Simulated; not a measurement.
**Single-point calculation, with input and output: W3Si**

The run: single-point calculation of W3Si (Pm-3m, 4 atoms in the cell). Method and program: DFT, PBEsol, plane waves, PAW, no spin polarisation.

The structure was made by swapping elements on the sites of another compound; it need not be a known phase.

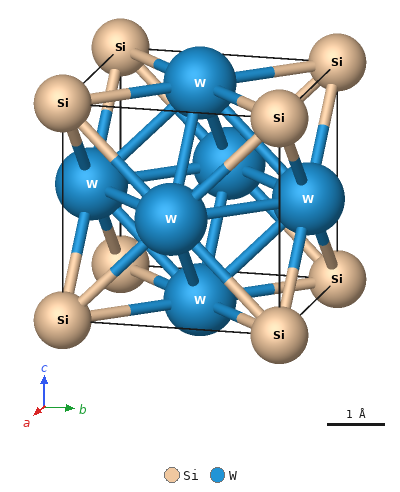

**Figure 1.** The structure as given in the input (ball-and-stick view of the cell of the calculation, seen slightly off an axis). Near neighbours in the crystal (not all of them lie inside the picture): Si has 12 W at 2.79 Å; W has 4 Si at 2.79 Å and 8 W at 2.79 Å.

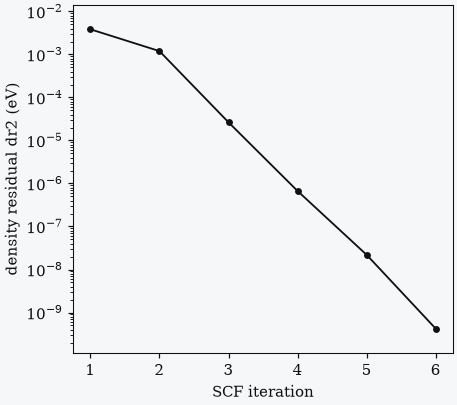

**Figure 2.** Convergence of the self-consistent field: density residual dr2 against the SCF iteration. The residual falls at every step.

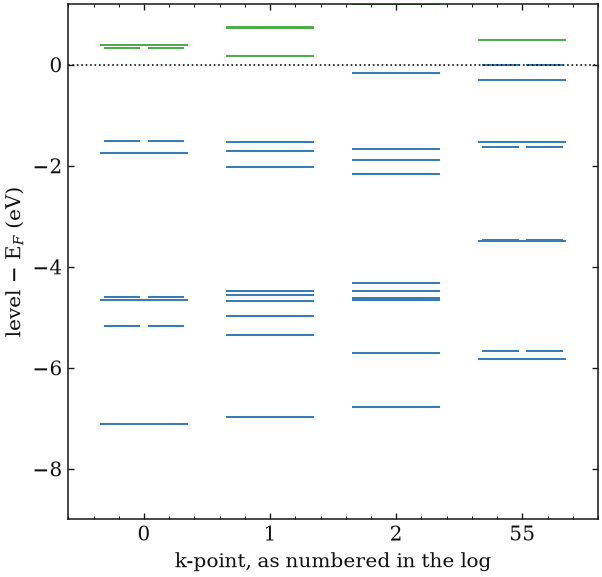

**Figure 3.** Kohn–Sham levels near the Fermi level (dotted) at the few k-points that the log prints; levels within 0.02 eV of each other stand side by side. The system is metallic on the full mesh.

The input that produced these results follows, with the program's output.

**Input**
```yaml
crystal:
  lattice:
    - [3.9443597844, 0.0, 0.0]
    - [0.0, 3.9443597844, 0.0]
    - [0.0, 0.0, 3.9443597844]
  atoms:
    - { symbol: Si, position: [0.0, 0.0, 0.0] }
    - { symbol: W, position: [0.0, 0.5, 0.5] }
    - { symbol: W, position: [0.5, 0.0, 0.5] }
    - { symbol: W, position: [0.5, 0.5, 0.0] }
kpoints:
  mp_grid: { grid: [12, 12, 12], shift: [0.5, 0.5, 0.5] }
hamiltonian:
  xc: pbesol
scf:
  occupations: { method: gaussian, width: 0.1 }
output:
  forces: true
  eigenvalues: true
  stress: true
```

Launched with:
```bash
dft run input.yaml --threads 1 --pin off --max-ram 2560MiB --backend cpu --events-out ev --progress --plain --runs-dir out
```

**Log**
```
Engine: dft, x86_64-unknown-linux-gnu
Pseudopotentials: kind: paw
Pseudopotential: Si, paw, valence charge 4, recommended cutoff 420 eV (normal), Si.paw
Pseudopotential: W, paw, valence charge 14, recommended cutoff 420 eV (normal), W.paw
Functional definition: PBEsol
  exchange = pbesol_x
  correlation = pbesol_c
Crystal: 4 atoms, lattice volume = 61.366 Å³
Basis set: ecut = 420 eV, 1213 PW (Γ), exchange–correlation on 54×54×54 points (8 copies of the dense FFT grid, shifted against one another)
Bands: 28, of which v1, the nominal top of the filled ones, is band 23 counted from 1 (22 counted from 0)
Symmetry: 48 space group operations
Space group: Pm-3m (ITA 221), of the structure as read, at distance tolerance 3.9e-5 Å
k-points: 56 of 1728
Non-local potential: Si, projectors of the file, l = 0: 2, l = 1: 2, l = 2: 2
Non-local potential: W, projectors of the file, l = 0: 3, l = 1: 2, l = 2: 2, l = 3: 1
PAW form: soft (Blöchl's): semilocal exchange-correlation on the pseudo side does not see the compensation charge
PAW frozen core: Si, regenerated for the run's functional, and the local potential with it (the file was generated under x = pbe(κ = 0.804, μ = 0.2195149727645171), c = pbe(β = 0.06672455060314922))
PAW frozen core: W, regenerated for the run's functional, and the local potential with it (the file was generated under x = pbe(κ = 0.804, μ = 0.2195149727645171), c = pbe(β = 0.06672455060314922))
PAW one-centre angular grid: Si, 110 points (default); XC on 64 Gauss nodes
PAW one-centre angular grid: W, 590 points (default); XC on 64 Gauss nodes
Initial density: superposition of atomic densities (neutral atoms: chi_scale 0, normalization atom), corrected by the library's trained network
Initial wavefunctions: pseudopotential atomic-orbital guess
Functional: x = pbesol(κ = 0.804, μ = 0.12345679012345678), c = pbesol(β = 0.046)
SCF iter   1: F=—  HF=-31390.261295 eV  |F-HF|=—  |Δ(HF+E_count)|=         —  Δρ=2.58e-3  dr2=3.86e-3  ethr=1.77e-3  ⟨swp⟩=5.1  Hψ=6571  notcnv=0
preconditioner: auto → Kerker (q_TF=auto, 2.600 Å⁻¹)  [metal: Δε(μ)=0.003 eV  Ē_g=5.281 eV  σ=0.100 eV  W_gap=0.02  n_scr=18 (ndim 8)  ℏωp=22.2 eV  f_vac=0.000  D(μ)=3.35/eV (n_scr^D=26)]
SCF iter   2: F=—  HF=-31390.260695 eV  |F-HF|=—  |Δ(HF+E_count)|=   6.00e-4  Δρ=1.47e-3  dr2=1.20e-3  ethr=8.39e-6  ⟨swp⟩=1.6  Hψ=2194  notcnv=0
SCF iter   3: F=—  HF=-31390.260502 eV  |F-HF|=—  |Δ(HF+E_count)|=   1.93e-4  Δρ=1.71e-4  dr2=2.65e-5  ethr=2.60e-6  ⟨swp⟩=2.0  Hψ=2091  notcnv=0
SCF iter   4: F=—  HF=-31390.260530 eV  |F-HF|=—  |Δ(HF+E_count)|=   2.76e-5  Δρ=3.65e-5  dr2=6.69e-7  ethr=5.76e-8  ⟨swp⟩=2.0  Hψ=2155  notcnv=0
iter 5 did not close the SCF: its close was put off for the readings that it lacked (scf_convergence_deferred on its scf_iter line)
SCF iter   5: F=-31390.260530 eV  HF=-31390.260530 eV  |F-HF|=1.56e-8  |Δ(HF+E_count)|=   1.65e-7  Δρ=5.08e-6  dr2=2.19e-8  ethr=1.46e-9  ⟨swp⟩=2.0  Hψ=2179  notcnv=0
SCF iter   6: F=-31390.260530 eV  HF=-31390.260530 eV  |F-HF|=2.40e-10  |Δ(HF+E_count)|=   6.26e-9  Δρ=7.90e-7  dr2=4.20e-10  ethr=4.76e-11  ⟨swp⟩=3.1  Hψ=5236  notcnv=0
SCF 1 converged in 6 iterations: F = -31390.260530 eV  dr2 = 4.20e-10
  greatest PAW one-centre occupation: 1.000 electrons in one spin orbital (limit 2), on the W atom at site 3 (counted from 0), in its partial waves of l = 0
SCF converged after 6 iterations
Free energy (F): -31390.260530 eV
Harris-Foulkes:  -31390.260530 eV  (|F-HF|=2.40e-10)
Internal energy: -31390.243842 eV  (E = F + TS)
E sigma→0 (E₀):  -31390.252186 eV
Entropy (-TS):   -0.016688 eV (-4.172 meV/atom)
Fermi energy:    20.230241 eV
--- Per-component energies (eV) ---
  E_band       = -296.590562
  E_kinetic    = 1394.933235
  E_local      = -2274.938595  (includes V_loc(G=0)·N_el)
  E_nonlocal   = 35.411577
  E_hartree    = 848.272590
  E_xc         = -851.012478
  E_vxc        = -763.784402  (∫ρ·V_xc dr)
  E_paw        = -25807.745387  (= ΣΔE_a)
  E_vpaw       = -384.757188  (= ΣTr[D̂ρ^β])
  E_aug_tail   = -0.000186  (compensation charges beyond the density's cutoff)
  E_ewald      = -4735.861533
  E_core_change = 0.696937  (= ΣΔE_core)
  E_smearing   = -0.016688  (= −TS)
  E_closure    = 0.000000  (closes the sum)
  Σ components = -31390.260530   (vs F -31390.260530, Δ=0.00e0)
--- Forces (eV/Å), atoms counted from 1 ---
  atom   1  Si    -0.00000000    -0.00000000     0.00000000
  atom   2  W      0.00000000    -0.00000000     0.00000000
  atom   3  W     -0.00000000    -0.00000000     0.00000000
  atom   4  W      0.00000000     0.00000000     0.00000000
  max |Σ_I F_I| component: 3.69e-29 eV/Å
--- Stress (GPa, compression-positive) ---
       -7.272124       0.000000       0.000000
        0.000000      -7.272124       0.000000
        0.000000       0.000000      -7.272124
  P = ⅓ Tr σ = -7.2721 GPa (-72.721 kbar)
--- Band table (eV; the first three rows and the last of 56) ---
  k-point 0: bands = ["-54.0100", "-53.8688", "-53.8688", "-18.7045", "-18.6901", "-18.6901", "-18.1464", "-18.1464", "-18.1355", "-17.7589", "-17.7406", "-17.7406", "8.3784", "13.1078", "15.0548", "15.0548", "15.5660", "15.6299", "15.6299", "18.4836", "18.7242", "18.7242", "20.5668", "20.5668", "20.6130", "23.1445", "23.1445", "23.8329"]
  k-point 1: bands = ["-54.0057", "-53.8730", "-53.8687", "-18.6959", "-18.6722", "-18.6541", "-18.1611", "-18.1524", "-18.1300", "-17.8004", "-17.7538", "-17.7483", "8.5475", "13.2503", "14.8727", "15.2502", "15.5568", "15.6695", "15.7471", "18.1963", "18.5130", "18.6905", "20.3934", "20.9576", "20.9843", "22.8237", "23.1521", "24.1729"]
  k-point 2: bands = ["-53.9976", "-53.8811", "-53.8687", "-18.6670", "-18.6388", "-18.5978", "-18.1814", "-18.1653", "-18.1281", "-17.8682", "-17.7770", "-17.7715", "8.8750", "13.4627", "14.5315", "15.5793", "15.6036", "15.7471", "15.9089", "18.0709", "18.3352", "18.5532", "20.0741", "21.4251", "21.4712", "22.2300", "23.1144", "23.6380"]
  k-point 55: bands = ["-53.9168", "-53.9144", "-53.9144", "-18.9624", "-18.6535", "-18.6514", "-18.6514", "-17.8262", "-17.8262", "-17.8232", "-17.7384", "-17.7384", "10.3639", "14.3955", "14.5565", "14.5565", "16.7377", "16.7595", "16.7595", "18.6090", "18.6090", "18.6956", "19.9200", "20.2262", "20.2262", "20.7206", "21.4774", "21.4774"]
```

**Key numbers**

```csv
quantity,value
outcome,converged
space group (tolerance 0.01 Å),Pm-3m (221)
electrons treated,46
free energy,−31390.2605 eV
Fermi energy,20.230 eV
gap on the k-point mesh,none (metallic)
pressure,−7.27 GPa
largest force (length of the vector),under 0.001 eV/Å
hardware,"1 thread of Intel Xeon @ 2.50GHz (Skylake/Cascade Lake), 192 GiB of memory available, shared host"
wall time,5.3 s
peak memory,0.42 GiB
```

**Notes**

Settings chosen away from the usual ones: kpoints.mp_grid.shift set to [0.5, 0.5, 0.5]; hamiltonian.xc set to pbesol (from pbe); basis.ecutwfc removed. Spin–orbit coupling is left out, which matters for W. The cell is under a tension of 7.3 GPa at this level, so it is not at its equilibrium volume.
